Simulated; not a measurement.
# Molecular dynamics of BN2H7S (part 1 of 3)

System: BN2H7S.
Method: RKS B3LYP/6-31G*.

It belongs to a series of runs on one base structure; here: dynamics from the highest image of the converged band. Figures and captions count atoms from 1; the log counts them from 0 in places.

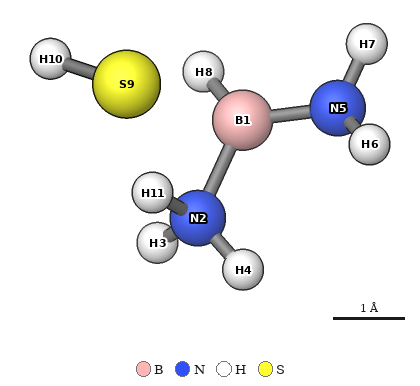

Fig. 1: The starting structure (ball-and-stick view, seen at a tilt; atoms are numbered from 1 in the order of the input). Bond lengths as drawn: B–H 1.19 Å, B–N 1.40 to 1.56 Å, H–N 1.01 to 1.14 Å and H–S 1.35 Å.

The input:
```yaml
crystal:
  periodic: [false, false, false]
  atoms:
    - { symbol: B, position_ang: [0.04668, 0.066789, 0.064879] }
    - { symbol: "N", position_ang: [-0.000863, 0.032749, 1.620896] }
    - { symbol: H, position_ang: [-0.796676, -0.479577, 2.002893] }
    - { symbol: H, position_ang: [0.854001, -0.279344, 2.085201] }
    - { symbol: "N", position_ang: [1.280648, -0.183207, -0.554186] }
    - { symbol: H, position_ang: [2.167452, 0.030939, -0.11514] }
    - { symbol: H, position_ang: [1.338046, -0.115079, -1.561423] }
    - { symbol: H, position_ang: [-0.989773, -0.071668, -0.496505] }
    - { symbol: S, position_ang: [-0.243908, 2.752337, 0.710402] }
    - { symbol: H, position_ang: [-1.596988, 2.763599, 0.663627] }
    - { symbol: H, position_ang: [-0.143417, 1.156662, 1.730157] }
basis:
  gaussian: { orbitals: "6-31G*" }
hamiltonian:
  xc: b3lyp
md:
  timestep: 0.5
  n_steps: 200
  ensemble: nve
  temperature: 100.0
  initial_velocities: maxwell_boltzmann
  seed: 6640
```

Run on 1 thread of Arm Neoverse V1, 24 GiB of memory available, shared host.

Launch command:
```bash
dft run input.yaml --threads 1 --pin off --max-ram 2048MiB --backend cpu --events-out ev --progress --plain --runs-dir out
```

What the program printed:
```
Engine: dft, aarch64-unknown-linux-gnu
Functional definition: B3LYP
  parameter a0 = 0.2
  parameter ax = 0.72
  parameter ac = 0.81
  exchange = (1 - a0 - ax)*slater_x + ax*b88_x + a0*exact_x
  correlation = (1 - ac)*vwn_rpa_c + ac*lyp_c
895 factors; integrals over basis functions are off by at most 5.0e-4 eV
mean field evaluation 1: about -14598.9494 eV, gradient 6.2e1 eV
mean field evaluation 2: about -14593.1136 eV, gradient 8.0e1 eV
mean field evaluation 4: about -14606.7302 eV, gradient 2.7e0 eV
mean field evaluation 8: about -14606.7591 eV, gradient 3.5e-2 eV
mean field -14606.75908903 eV, -536.7884957048 hartree, gradient 2.1e-5 eV, S^2 0.000000; 0 other end points of the search recorded, 0 dependent functions left out
the calculation of the forces begins
reference -14606.75932646 eV, -536.7885044302 hartree; 21, 21 occupied and 57, 57 virtual orbitals, 895 factors
md step     0: t =     0.00 fs  T =   100.0 K  F+E_penalty+E_count = -14606.75908903 eV  E_kin = 0.116334 eV  conserved = -14606.64275503 eV  (26 SCF iters)
these checks for a lower state are left out or cut short: starts, cluster_reference, orbital_swaps, neighbouring_geometries, increment
895 factors; integrals over basis functions are off by at most 4.9e-4 eV
mean field evaluation 16: about -14606.7443 eV, gradient 7.4e-1 eV
mean field -14606.75588374 eV, -536.7883779129 hartree, gradient 2.6e-5 eV, S^2 0.000000; 0 other end points of the search recorded, 0 dependent functions left out
the calculation of the forces begins
reference -14606.75612121 eV, -536.7883866396 hartree; 21, 21 occupied and 57, 57 virtual orbitals, 895 factors
md step     1: t =     0.50 fs  T =    97.3 K  F+E_penalty+E_count = -14606.75588374 eV  E_kin = 0.113199 eV  conserved = -14606.64268486 eV  (28 SCF iters)
[... from here on the SCF iterations and repeated set-up lines of each step are left out, up to the last step ...]
md step     2: t =     1.00 fs  T =    90.2 K  F+E_penalty+E_count = -14606.74740236 eV  E_kin = 0.104905 eV  conserved = -14606.64249770 eV  (29 SCF iters)
md step     3: t =     1.50 fs  T =    81.1 K  F+E_penalty+E_count = -14606.73657853 eV  E_kin = 0.094304 eV  conserved = -14606.64227456 eV  (24 SCF iters)
md step     4: t =     2.00 fs  T =    72.9 K  F+E_penalty+E_count = -14606.72691070 eV  E_kin = 0.084802 eV  conserved = -14606.64210833 eV  (24 SCF iters)
md step     5: t =     2.50 fs  T =    67.9 K  F+E_penalty+E_count = -14606.72101113 eV  E_kin = 0.078946 eV  conserved = -14606.64206541 eV  (24 SCF iters)
md step     6: t =     3.00 fs  T =    66.5 K  F+E_penalty+E_count = -14606.71956958 eV  E_kin = 0.077412 eV  conserved = -14606.64215800 eV  (24 SCF iters)
md step     7: t =     3.50 fs  T =    67.8 K  F+E_penalty+E_count = -14606.72115866 eV  E_kin = 0.078818 eV  conserved = -14606.64234094 eV  (23 SCF iters)
md step     8: t =     4.00 fs  T =    69.1 K  F+E_penalty+E_count = -14606.72293564 eV  E_kin = 0.080403 eV  conserved = -14606.64253267 eV  (25 SCF iters)
md step     9: t =     4.50 fs  T =    68.1 K  F+E_penalty+E_count = -14606.72191899 eV  E_kin = 0.079271 eV  conserved = -14606.64264844 eV  (24 SCF iters)
md step    10: t =     5.00 fs  T =    63.3 K  F+E_penalty+E_count = -14606.71631728 eV  E_kin = 0.073684 eV  conserved = -14606.64263297 eV  (24 SCF iters)
md step    11: t =     5.50 fs  T =    54.9 K  F+E_penalty+E_count = -14606.70639280 eV  E_kin = 0.063909 eV  conserved = -14606.64248333 eV  (24 SCF iters)
md step    12: t =     6.00 fs  T =    44.9 K  F+E_penalty+E_count = -14606.69449462 eV  E_kin = 0.052239 eV  conserved = -14606.64225608 eV  (24 SCF iters)
md step    13: t =     6.50 fs  T =    36.2 K  F+E_penalty+E_count = -14606.68416206 eV  E_kin = 0.042112 eV  conserved = -14606.64204995 eV  (23 SCF iters)
md step    14: t =     7.00 fs  T =    31.5 K  F+E_penalty+E_count = -14606.67858994 eV  E_kin = 0.036628 eV  conserved = -14606.64196199 eV  (23 SCF iters)
md step    15: t =     7.50 fs  T =    31.9 K  F+E_penalty+E_count = -14606.67913591 eV  E_kin = 0.037100 eV  conserved = -14606.64203609 eV  (23 SCF iters)
md step    16: t =     8.00 fs  T =    36.5 K  F+E_penalty+E_count = -14606.68464752 eV  E_kin = 0.042410 eV  conserved = -14606.64223794 eV  (23 SCF iters)
md step    17: t =     8.50 fs  T =    42.6 K  F+E_penalty+E_count = -14606.69199341 eV  E_kin = 0.049521 eV  conserved = -14606.64247253 eV  (23 SCF iters)
md step    18: t =     9.00 fs  T =    47.2 K  F+E_penalty+E_count = -14606.69752016 eV  E_kin = 0.054885 eV  conserved = -14606.64263542 eV  (24 SCF iters)
md step    19: t =     9.50 fs  T =    48.1 K  F+E_penalty+E_count = -14606.69867130 eV  E_kin = 0.056010 eV  conserved = -14606.64266101 eV  (24 SCF iters)
md step    20: t =    10.00 fs  T =    45.1 K  F+E_penalty+E_count = -14606.69502012 eV  E_kin = 0.052474 eV  conserved = -14606.64254578 eV  (24 SCF iters)
md step    21: t =    10.50 fs  T =    39.5 K  F+E_penalty+E_count = -14606.68834064 eV  E_kin = 0.045997 eV  conserved = -14606.64234333 eV  (27 SCF iters)
md step    22: t =    11.00 fs  T =    34.1 K  F+E_penalty+E_count = -14606.68177646 eV  E_kin = 0.039636 eV  conserved = -14606.64214061 eV  (23 SCF iters)
md step    23: t =    11.50 fs  T =    31.3 K  F+E_penalty+E_count = -14606.67848053 eV  E_kin = 0.036456 eV  conserved = -14606.64202411 eV  (24 SCF iters)
md step    24: t =    12.00 fs  T =    32.9 K  F+E_penalty+E_count = -14606.68026560 eV  E_kin = 0.038221 eV  conserved = -14606.64204412 eV  (23 SCF iters)
md step    25: t =    12.50 fs  T =    38.4 K  F+E_penalty+E_count = -14606.68681425 eV  E_kin = 0.044620 eV  conserved = -14606.64219442 eV  (24 SCF iters)
md step    26: t =    13.00 fs  T =    45.9 K  F+E_penalty+E_count = -14606.69578156 eV  E_kin = 0.053368 eV  conserved = -14606.64241309 eV  (23 SCF iters)
md step    27: t =    13.50 fs  T =    52.6 K  F+E_penalty+E_count = -14606.70376077 eV  E_kin = 0.061152 eV  conserved = -14606.64260896 eV  (25 SCF iters)
md step    28: t =    14.00 fs  T =    55.9 K  F+E_penalty+E_count = -14606.70770907 eV  E_kin = 0.065011 eV  conserved = -14606.64269831 eV  (24 SCF iters)
md step    29: t =    14.50 fs  T =    54.7 K  F+E_penalty+E_count = -14606.70625160 eV  E_kin = 0.063612 eV  conserved = -14606.64263966 eV  (25 SCF iters)
md step    30: t =    15.00 fs  T =    49.7 K  F+E_penalty+E_count = -14606.70032045 eV  E_kin = 0.057867 eV  conserved = -14606.64245390 eV  (24 SCF iters)
md step    31: t =    15.50 fs  T =    43.5 K  F+E_penalty+E_count = -14606.69281518 eV  E_kin = 0.050594 eV  conserved = -14606.64222127 eV  (23 SCF iters)
md step    32: t =    16.00 fs  T =    38.9 K  F+E_penalty+E_count = -14606.68734738 eV  E_kin = 0.045298 eV  conserved = -14606.64204905 eV  (23 SCF iters)
md step    33: t =    16.50 fs  T =    38.3 K  F+E_penalty+E_count = -14606.68658301 eV  E_kin = 0.044564 eV  conserved = -14606.64201905 eV  (23 SCF iters)
md step    34: t =    17.00 fs  T =    42.0 K  F+E_penalty+E_count = -14606.69098774 eV  E_kin = 0.048844 eV  conserved = -14606.64214334 eV  (23 SCF iters)
md step    35: t =    17.50 fs  T =    48.4 K  F+E_penalty+E_count = -14606.69863928 eV  E_kin = 0.056280 eV  conserved = -14606.64235901 eV  (24 SCF iters)
md step    36: t =    18.00 fs  T =    54.7 K  F+E_penalty+E_count = -14606.70618908 eV  E_kin = 0.063625 eV  conserved = -14606.64256426 eV  (24 SCF iters)
md step    37: t =    18.50 fs  T =    58.2 K  F+E_penalty+E_count = -14606.71043016 eV  E_kin = 0.067760 eV  conserved = -14606.64267062 eV  (23 SCF iters)
md step    38: t =    19.00 fs  T =    57.6 K  F+E_penalty+E_count = -14606.70968385 eV  E_kin = 0.067046 eV  conserved = -14606.64263814 eV  (24 SCF iters)
md step    39: t =    19.50 fs  T =    53.3 K  F+E_penalty+E_count = -14606.70444080 eV  E_kin = 0.061956 eV  conserved = -14606.64248450 eV  (24 SCF iters)
md step    40: t =    20.00 fs  T =    47.1 K  F+E_penalty+E_count = -14606.69709553 eV  E_kin = 0.054822 eV  conserved = -14606.64227309 eV  (24 SCF iters)
md step    41: t =    20.50 fs  T =    42.0 K  F+E_penalty+E_count = -14606.69095011 eV  E_kin = 0.048861 eV  conserved = -14606.64208942 eV  (25 SCF iters)
md step    42: t =    21.00 fs  T =    40.3 K  F+E_penalty+E_count = -14606.68886721 eV  E_kin = 0.046856 eV  conserved = -14606.64201081 eV  (24 SCF iters)
md step    43: t =    21.50 fs  T =    43.0 K  F+E_penalty+E_count = -14606.69206729 eV  E_kin = 0.049994 eV  conserved = -14606.64207351 eV  (23 SCF iters)
md step    44: t =    22.00 fs  T =    49.3 K  F+E_penalty+E_count = -14606.69956725 eV  E_kin = 0.057312 eV  conserved = -14606.64225492 eV  (26 SCF iters)
md step    45: t =    22.50 fs  T =    56.8 K  F+E_penalty+E_count = -14606.70854036 eV  E_kin = 0.066061 eV  conserved = -14606.64247976 eV  (25 SCF iters)
md step    46: t =    23.00 fs  T =    62.6 K  F+E_penalty+E_count = -14606.71549327 eV  E_kin = 0.072842 eV  conserved = -14606.64265091 eV  (25 SCF iters)
md step    47: t =    23.50 fs  T =    64.5 K  F+E_penalty+E_count = -14606.71777722 eV  E_kin = 0.075086 eV  conserved = -14606.64269137 eV  (24 SCF iters)
md step    48: t =    24.00 fs  T =    62.1 K  F+E_penalty+E_count = -14606.71478170 eV  E_kin = 0.072202 eV  conserved = -14606.64257945 eV  (24 SCF iters)
md step    49: t =    24.50 fs  T =    56.6 K  F+E_penalty+E_count = -14606.70826390 eV  E_kin = 0.065902 eV  conserved = -14606.64236152 eV  (24 SCF iters)
md step    50: t =    25.00 fs  T =    51.1 K  F+E_penalty+E_count = -14606.70161023 eV  E_kin = 0.059473 eV  conserved = -14606.64213716 eV  (24 SCF iters)
md step    51: t =    25.50 fs  T =    48.4 K  F+E_penalty+E_count = -14606.69829567 eV  E_kin = 0.056284 eV  conserved = -14606.64201195 eV  (25 SCF iters)
md step    52: t =    26.00 fs  T =    50.0 K  F+E_penalty+E_count = -14606.70025988 eV  E_kin = 0.058217 eV  conserved = -14606.64204290 eV  (24 SCF iters)
md step    53: t =    26.50 fs  T =    55.7 K  F+E_penalty+E_count = -14606.70702934 eV  E_kin = 0.064821 eV  conserved = -14606.64220876 eV  (24 SCF iters)
md step    54: t =    27.00 fs  T =    63.3 K  F+E_penalty+E_count = -14606.71603500 eV  E_kin = 0.073610 eV  conserved = -14606.64242516 eV  (24 SCF iters)
md step    55: t =    27.50 fs  T =    69.9 K  F+E_penalty+E_count = -14606.72390078 eV  E_kin = 0.081308 eV  conserved = -14606.64259244 eV  (25 SCF iters)
md step    56: t =    28.00 fs  T =    73.4 K  F+E_penalty+E_count = -14606.72798914 eV  E_kin = 0.085347 eV  conserved = -14606.64264194 eV  (24 SCF iters)
md step    57: t =    28.50 fs  T =    73.0 K  F+E_penalty+E_count = -14606.72748659 eV  E_kin = 0.084928 eV  conserved = -14606.64255864 eV  (24 SCF iters)
md step    58: t =    29.00 fs  T =    69.9 K  F+E_penalty+E_count = -14606.72366155 eV  E_kin = 0.081283 eV  conserved = -14606.64237812 eV  (24 SCF iters)
md step    59: t =    29.50 fs  T =    66.3 K  F+E_penalty+E_count = -14606.71931510 eV  E_kin = 0.077145 eV  conserved = -14606.64217002 eV  (24 SCF iters)
md step    60: t =    30.00 fs  T =    65.0 K  F+E_penalty+E_count = -14606.71768477 eV  E_kin = 0.075671 eV  conserved = -14606.64201406 eV  (24 SCF iters)
md step    61: t =    30.50 fs  T =    68.1 K  F+E_penalty+E_count = -14606.72119110 eV  E_kin = 0.079219 eV  conserved = -14606.64197185 eV  (23 SCF iters)
md step    62: t =    31.00 fs  T =    76.0 K  F+E_penalty+E_count = -14606.73048364 eV  E_kin = 0.088425 eV  conserved = -14606.64205866 eV  (23 SCF iters)
md step    63: t =    31.50 fs  T =    87.7 K  F+E_penalty+E_count = -14606.74420638 eV  E_kin = 0.101973 eV  conserved = -14606.64223344 eV  (24 SCF iters)
md step    64: t =    32.00 fs  T =   100.8 K  F+E_penalty+E_count = -14606.75965001 eV  E_kin = 0.117239 eV  conserved = -14606.64241106 eV  (30 SCF iters)
md step    65: t =    32.50 fs  T =   113.1 K  F+E_penalty+E_count = -14606.77407890 eV  E_kin = 0.131580 eV  conserved = -14606.64249845 eV  (31 SCF iters)
md step    66: t =    33.00 fs  T =   123.6 K  F+E_penalty+E_count = -14606.78617512 eV  E_kin = 0.143739 eV  conserved = -14606.64243622 eV  (27 SCF iters)
md step    67: t =    33.50 fs  T =   133.0 K  F+E_penalty+E_count = -14606.79694699 eV  E_kin = 0.154717 eV  conserved = -14606.64222967 eV  (31 SCF iters)
md step    68: t =    34.00 fs  T =   144.1 K  F+E_penalty+E_count = -14606.80963727 eV  E_kin = 0.167685 eV  conserved = -14606.64195263 eV  (29 SCF iters)
md step    69: t =    34.50 fs  T =   160.6 K  F+E_penalty+E_count = -14606.82858730 eV  E_kin = 0.186870 eV  conserved = -14606.64171698 eV  (28 SCF iters)
md step    70: t =    35.00 fs  T =   185.6 K  F+E_penalty+E_count = -14606.85752200 eV  E_kin = 0.215899 eV  conserved = -14606.64162283 eV  (30 SCF iters)
md step    71: t =    35.50 fs  T =   220.3 K  F+E_penalty+E_count = -14606.89803829 eV  E_kin = 0.256327 eV  conserved = -14606.64171170 eV  (29 SCF iters)
md step    72: t =    36.00 fs  T =   263.9 K  F+E_penalty+E_count = -14606.94897966 eV  E_kin = 0.307016 eV  conserved = -14606.64196400 eV  (29 SCF iters)
md step    73: t =    36.50 fs  T =   313.3 K  F+E_penalty+E_count = -14607.00678637 eV  E_kin = 0.364454 eV  conserved = -14606.64233283 eV  (29 SCF iters)
md step    74: t =    37.00 fs  T =   364.0 K  F+E_penalty+E_count = -14607.06629673 eV  E_kin = 0.423500 eV  conserved = -14606.64279662 eV  (29 SCF iters)
md step    75: t =    37.50 fs  T =   410.8 K  F+E_penalty+E_count = -14607.12123987 eV  E_kin = 0.477858 eV  conserved = -14606.64338232 eV  (29 SCF iters)
md step    76: t =    38.00 fs  T =   446.9 K  F+E_penalty+E_count = -14607.16405490 eV  E_kin = 0.519917 eV  conserved = -14606.64413761 eV  (29 SCF iters)
md step    77: t =    38.50 fs  T =   464.6 K  F+E_penalty+E_count = -14607.18547154 eV  E_kin = 0.540438 eV  conserved = -14606.64503346 eV  (29 SCF iters)
md step    78: t =    39.00 fs  T =   455.1 K  F+E_penalty+E_count = -14607.17525426 eV  E_kin = 0.529426 eV  conserved = -14606.64582782 eV  (29 SCF iters)
md step    79: t =    39.50 fs  T =   412.6 K  F+E_penalty+E_count = -14607.12602964 eV  E_kin = 0.480049 eV  conserved = -14606.64598034 eV  (29 SCF iters)
md step    80: t =    40.00 fs  T =   340.6 K  F+E_penalty+E_count = -14607.04106967 eV  E_kin = 0.396209 eV  conserved = -14606.64486098 eV  (29 SCF iters)
md step    81: t =    40.50 fs  T =   257.9 K  F+E_penalty+E_count = -14606.94249898 eV  E_kin = 0.300070 eV  conserved = -14606.64242947 eV  (29 SCF iters)
md step    82: t =    41.00 fs  T =   197.9 K  F+E_penalty+E_count = -14606.87016798 eV  E_kin = 0.230267 eV  conserved = -14606.63990105 eV  (30 SCF iters)
md step    83: t =    41.50 fs  T =   192.3 K  F+E_penalty+E_count = -14606.86291589 eV  E_kin = 0.223742 eV  conserved = -14606.63917384 eV  (29 SCF iters)
md step    84: t =    42.00 fs  T =   249.8 K  F+E_penalty+E_count = -14606.93154356 eV  E_kin = 0.290604 eV  conserved = -14606.64093979 eV  (30 SCF iters)
md step    85: t =    42.50 fs  T =   348.5 K  F+E_penalty+E_count = -14607.04930708 eV  E_kin = 0.405463 eV  conserved = -14606.64384453 eV  (26 SCF iters)
md step    86: t =    43.00 fs  T =   451.3 K  F+E_penalty+E_count = -14607.17098966 eV  E_kin = 0.525013 eV  conserved = -14606.64597651 eV  (29 SCF iters)
md step    87: t =    43.50 fs  T =   527.9 K  F+E_penalty+E_count = -14607.26068526 eV  E_kin = 0.614138 eV  conserved = -14606.64654702 eV  (29 SCF iters)
md step    88: t =    44.00 fs  T =   566.3 K  F+E_penalty+E_count = -14607.30473961 eV  E_kin = 0.658782 eV  conserved = -14606.64595737 eV  (29 SCF iters)
md step    89: t =    44.50 fs  T =   569.4 K  F+E_penalty+E_count = -14607.30741547 eV  E_kin = 0.662453 eV  conserved = -14606.64496201 eV  (29 SCF iters)
md step    90: t =    45.00 fs  T =   547.0 K  F+E_penalty+E_count = -14607.28041439 eV  E_kin = 0.636345 eV  conserved = -14606.64406979 eV  (29 SCF iters)
md step    91: t =    45.50 fs  T =   508.7 K  F+E_penalty+E_count = -14607.23520987 eV  E_kin = 0.591775 eV  conserved = -14606.64343507 eV  (29 SCF iters)
md step    92: t =    46.00 fs  T =   461.9 K  F+E_penalty+E_count = -14607.18034326 eV  E_kin = 0.537345 eV  conserved = -14606.64299873 eV  (29 SCF iters)
md step    93: t =    46.50 fs  T =   412.0 K  F+E_penalty+E_count = -14607.12194982 eV  E_kin = 0.479303 eV  conserved = -14606.64264694 eV  (29 SCF iters)
md step    94: t =    47.00 fs  T =   363.6 K  F+E_penalty+E_count = -14607.06523854 eV  E_kin = 0.422935 eV  conserved = -14606.64230341 eV  (30 SCF iters)
md step    95: t =    47.50 fs  T =   321.1 K  F+E_penalty+E_count = -14607.01550336 eV  E_kin = 0.373549 eV  conserved = -14606.64195430 eV  (30 SCF iters)
md step    96: t =    48.00 fs  T =   289.3 K  F+E_penalty+E_count = -14606.97821721 eV  E_kin = 0.336578 eV  conserved = -14606.64163914 eV  (30 SCF iters)
md step    97: t =    48.50 fs  T =   272.4 K  F+E_penalty+E_count = -14606.95834584 eV  E_kin = 0.316924 eV  conserved = -14606.64142222 eV  (23 SCF iters)
md step    98: t =    49.00 fs  T =   273.3 K  F+E_penalty+E_count = -14606.95930443 eV  E_kin = 0.317945 eV  conserved = -14606.64135927 eV  (23 SCF iters)
md step    99: t =    49.50 fs  T =   292.8 K  F+E_penalty+E_count = -14606.98207834 eV  E_kin = 0.340611 eV  conserved = -14606.64146723 eV  (24 SCF iters)
md step   100: t =    50.00 fs  T =   329.4 K  F+E_penalty+E_count = -14607.02497011 eV  E_kin = 0.383258 eV  conserved = -14606.64171188 eV  (31 SCF iters)
md step   101: t =    50.50 fs  T =   380.0 K  F+E_penalty+E_count = -14607.08415085 eV  E_kin = 0.442126 eV  conserved = -14606.64202484 eV  (30 SCF iters)
md step   102: t =    51.00 fs  T =   440.5 K  F+E_penalty+E_count = -14607.15475541 eV  E_kin = 0.512413 eV  conserved = -14606.64234226 eV  (29 SCF iters)
md step   103: t =    51.50 fs  T =   506.5 K  F+E_penalty+E_count = -14607.23190814 eV  E_kin = 0.589255 eV  conserved = -14606.64265352 eV  (29 SCF iters)
md step   104: t =    52.00 fs  T =   574.2 K  F+E_penalty+E_count = -14607.31097083 eV  E_kin = 0.667941 eV  conserved = -14606.64302953 eV  (26 SCF iters)
md step   105: t =    52.50 fs  T =   638.7 K  F+E_penalty+E_count = -14607.38659303 eV  E_kin = 0.742982 eV  conserved = -14606.64361146 eV  (29 SCF iters)
md step   106: t =    53.00 fs  T =   693.0 K  F+E_penalty+E_count = -14607.45078350 eV  E_kin = 0.806249 eV  conserved = -14606.64453471 eV  (29 SCF iters)
```

The B3LYP/6-31G* dynamics run behind this (11 atoms in its input) needed 11 min of wall time on one thread of Arm Neoverse V1. The machine was shared, so the time is rough. The program was a development build.
